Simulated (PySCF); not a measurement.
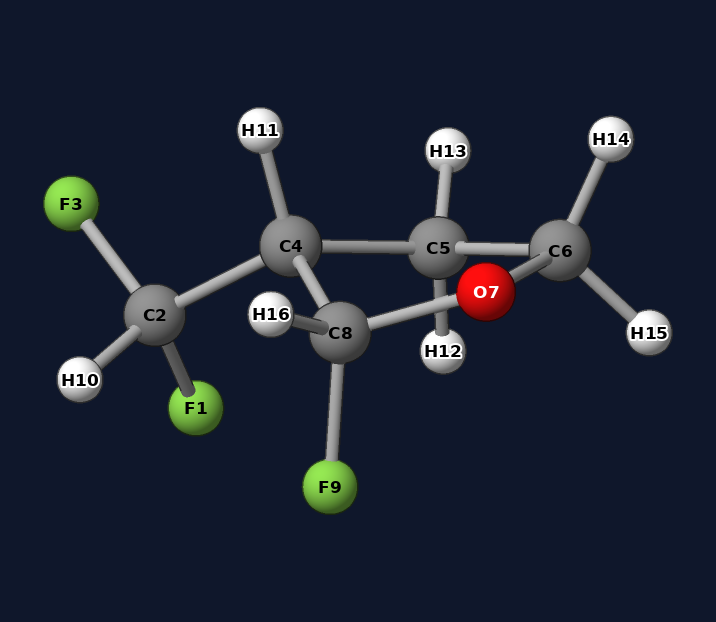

The questions are on isotropic NMR shieldings of the C atoms. Geometry: an image of a reaction path computed with GFN2-xTB, not a minimum. Method: GIAO PBE0/pcSseg-1 NMR shielding, non-relativistic, gas phase (PySCF 2.14.0).

Give the isotropic NMR shieldings of the C atoms atom by atom.

| atom | σ (ppm) |
| --- | --- |
| C2 | 67.9 |
| C4 | 131.5 |
| C5 | 164.0 |
| C6 | 113.6 |
| C8 | 70.6 |

Timing: the PBE0/pcSseg-1 NMR shielding run behind this (16 atoms in its input) needed 77 s of wall time on one thread (processor not recorded).
